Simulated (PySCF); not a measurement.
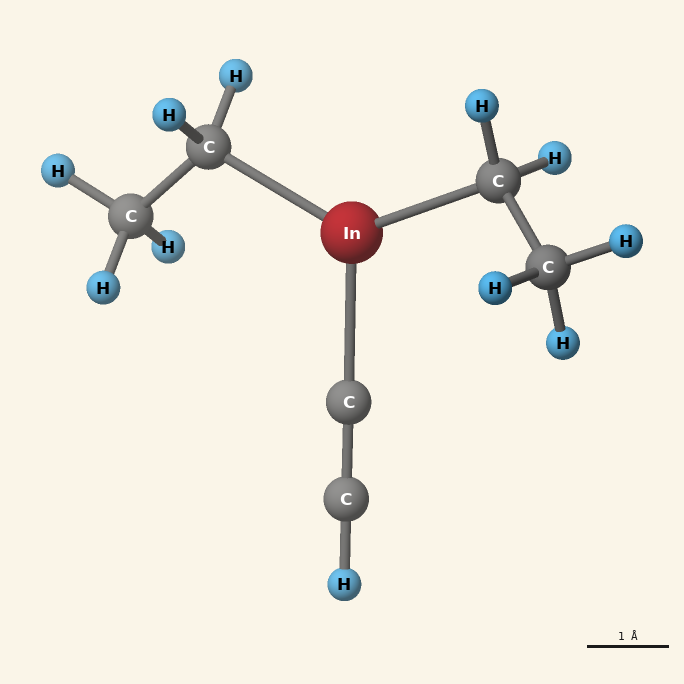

The picture shows a molecular structure as a ball-and-stick model.

The geometry was computed by an optimisation with PBE0-D3(BJ)/def2-SVP. No frequency run is at hand to confirm it as a minimum.

Question: What is the molecular formula?

Answer: C6H11In, 18 atoms: 6 carbon, 11 hydrogen and 1 indium.

Question: What is its SMILES?

Answer: C#[C][In]([CH2]C)[CH2]C

Question: Count the bonded pairs by element.

Answer: 11 C–H, 3 C–C, 3 C–In.

Question: Name functional groups in it.

Answer: Among them: alkyne.

The PBE0-D3(BJ)/def2-SVP geometry optimisation behind this (18 atoms in its input) needed 6.7 min on one thread of AMD EPYC, with a peak memory of 0.65 GiB. The host was shared with other jobs.
